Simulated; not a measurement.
Redistribution: BH2I + BH(CH3)(OH) → BH2(OH) + BH(CH3)I

Species: BH2I `BI`, singlet; BH(CH3)(OH), singlet; BH2(OH), singlet; BH(CH3)I, singlet. The partners trade I for OH; both sit on B, so the bond types are kept.

Shapes, held fixed at every level: PBE0-D4/def2-TZVP. Flexible molecules stand in one conformer, not always the lowest. Programs: an electronic-structure code. The zero-point and thermal change to 298 K, harmonic and unscaled (PBE0-D4/def2-TZVP), is +0.7 kJ/mol.

| level | kind | ΔH(298 K) (kJ/mol) | less CCSD(T)/def2-TZVPP | core time (sum over the molecules) |
| --- | --- | --- | --- | --- |
| SPW92/def2-TZVPP | LDA | -2.6 | -1.4 | 6 s |
| BHLYP-D4/def2-TZVPP | global hybrid | -2.7 | -1.5 | 11 s |
| PBE0-D4/def2-TZVPP | global hybrid | -2.8 | -1.6 | 9.3 s |
| B2PLYP/def2-TZVPP | double hybrid | -1.6 | -0.4 | 17 s |
| CCSD(T)/def2-SVP | coupled cluster or CI | -1.1 | +0.1 | 10 s |
| CCSD/def2-TZVPP | coupled cluster or CI | -0.6 | +0.6 | – |
| CCSD(T)/def2-TZVPP | coupled cluster or CI | -1.2 | 0.0 | 1.8 min |

The highest level, CCSD(T)/def2-TZVPP, gives ΔH(298 K) = -1.2 kJ/mol; the levels span -2.8 to -0.6. That is about zero within the method's error. The column of differences is taken from that level and isn't an error. No measured value is set beside it here. For atoms past krypton def2 sets carry core potentials with scalar relativity. Outer-core shells of I are correlated in most correlated rows, in sets that cover them unevenly. Core time is wall time times threads, on shared x86 and Arm servers, and rough.

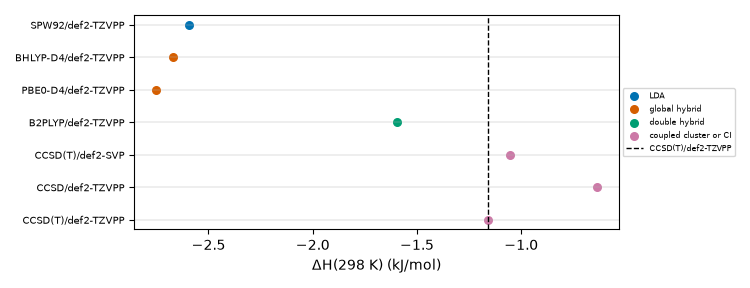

The values of the table, level by level.

Run times: 28 timed runs behind this (inputs of 4 to 8 atoms) needed 0.3 to 51 s of wall time each (median 1.5 s), on 2 to 4 threads of Arm Neoverse V1 (where recorded). Of these: PBE0-D4/def2-TZVPP single point (4 runs), 0.55 to 1.7 s each; PBE0-D4/def2-TZVP vibrational analysis (4 runs), 7.5 to 51 s each. The times give a sense of scale, and aren't a controlled comparison. Some hosts were shared, and the program was a development build.
